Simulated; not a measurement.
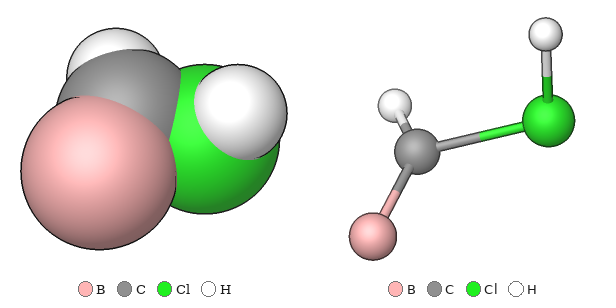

The same structure drawn twice, from different directions.

Identify the structure.

The molecule is CH₂BCl. The point group is C1. Coordination: 1 C trigonal planar; 1 Cl bent.

More results for the same structure follow; atom numbers are the same in all pictures, views and colours differ. The computed structure is the end point of a PBE0-D4/def2-TZVP optimisation. No frequency run is at hand to confirm it as a minimum.

**Shape**

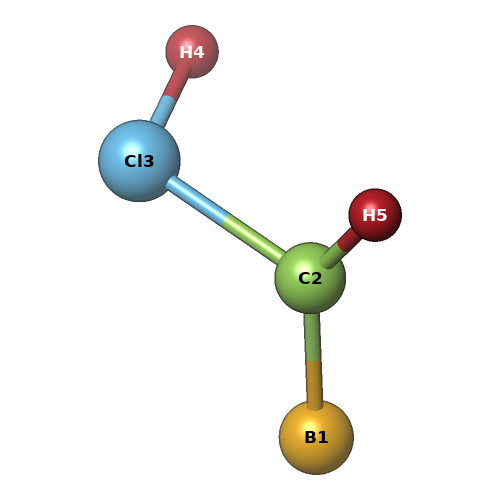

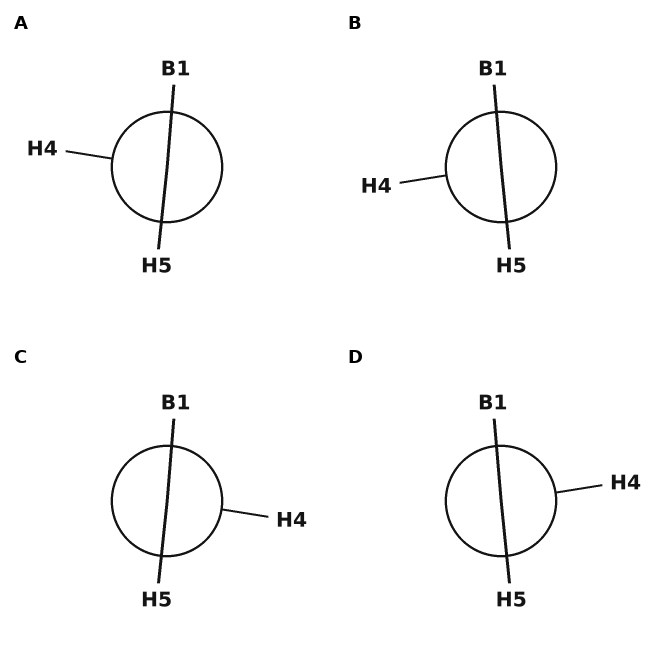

Depth is shown by fading: the farther an atom, the more it takes the colour of the background. Bonds that would overlap in a projection are set slightly apart. No frequency run is at hand to confirm it as a minimum.

> Which Newman projection shows the view along C2–Cl3, with C2 in front?

B. The torsion angle B1–C2–Cl3–H4 is −94°, about perpendicular.

**Charges**

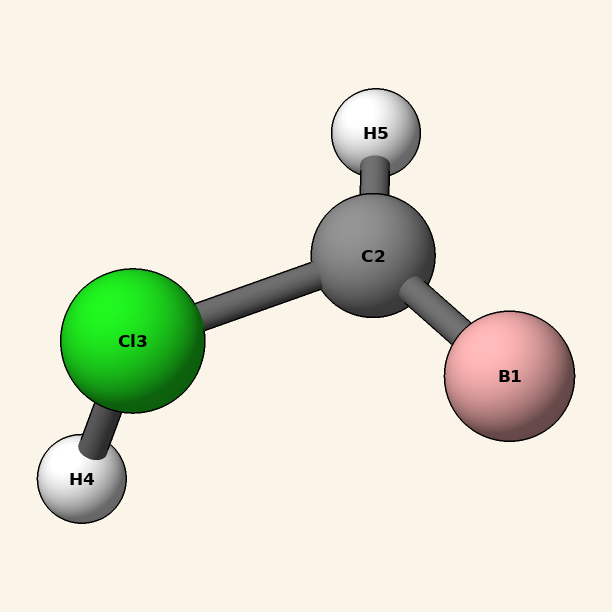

The questions are on Mulliken charges. No frequency run is at hand to confirm it as a minimum. Level of theory: RKS PBE0-D4/def2-TZVP.

> Which atom carries the highest charge (most positive or least negative)?

H4 (0.24 e).

> And the lowest?

B1 (−0.34 e).

Give the Mulliken charges atom by atom.

```csv
atom,value (e)
B1,−0.34
C2,−0.22
Cl3,0.16
H4,0.24
H5,0.17
```

**Dipole moment**

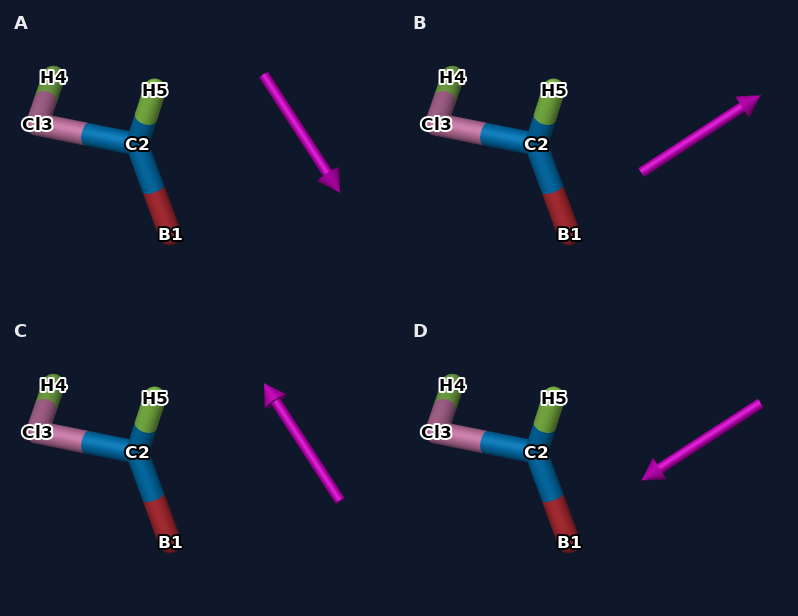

The same molecule four times, each with an arrow. No frequency run is at hand to confirm it as a minimum. Level of theory: RKS PBE0-D4/def2-TZVP.

> Which arrow points along the dipole moment, from the negative to the positive end?

C. The dipole moment is 5.91 D; it points from the side of B1 to the side of H4 (the outermost atoms at the two ends).

**Electronic properties**

No frequency run is at hand to confirm it as a minimum. Method: RKS PBE0-D4/def2-TZVPP.

Computed properties:

- HOMO energy (Kohn–Sham orbital): −5.46 eV
- LUMO energy (Kohn–Sham orbital): −1.72 eV
- HOMO–LUMO gap: 3.74 eV

Mulliken values depend strongly on the basis set and can even reverse the polarity of a bond.

Wall time of the runs with 5 atoms in the input: PBE0-D4/def2-TZVPP, 1.1 s; PBE0-D4/def2-TZVP, 12 s. They ran on 2 threads of Arm Neoverse V2. Launch command: `dft run in.yaml --threads 2 --pin off --events-out ev --progress --plain --max-ram 4352MiB`. The times give a sense of scale, and aren't a controlled comparison. The hosts were shared, and the program was a development build.
